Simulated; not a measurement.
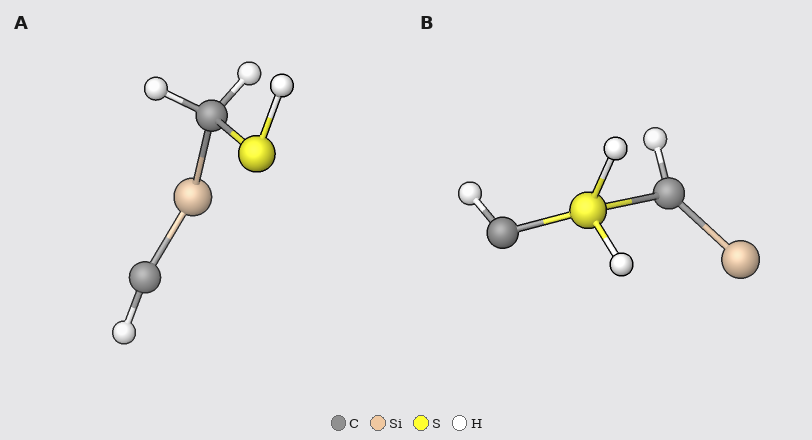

2 stationary structures of one formula. Geometries: PBE0-D4/def2-TZVP. Electronic energies: RHF-CCSD(T) (frozen core)/def2-TZVPP, without zero-point energy. No frequency run is at hand to confirm each as a minimum. Each is one conformer, not always the lowest.

Which is lowest in energy, and by how much?

A is lowest (C1); B lies 105.4 kcal/mol above it (C1).

Give E(B) − E(A) in kcal/mol at these levels too: PBE0-D4/def2-TZVP; r2SCAN-D4/def2-TZVPP; ωB97M-V/def2-TZVPP; B3LYP-D4/def2-TZVPP; RHF-CCSD(T) (frozen core)/def2-TZVPP; PBE0-D4/def2-TZVPP; PBE-D4/def2-TZVPP.

```csv
level,E(B) − E(A) (kcal/mol)
PBE0-D4/def2-TZVP,+94.2
r2SCAN-D4/def2-TZVPP,+92.0
ωB97M-V/def2-TZVPP,+100.4
B3LYP-D4/def2-TZVPP,+95.1
RHF-CCSD(T) (frozen core)/def2-TZVPP,+105.4
PBE0-D4/def2-TZVPP,+94.2
PBE-D4/def2-TZVPP,+88.0
```

Timing: 14 timed runs behind this (inputs of 8 atoms) took 2.4 to 94 s of wall time each (median 6 s), on 2 threads of Arm Neoverse V1. The hosts were shared, and the program was a development build.
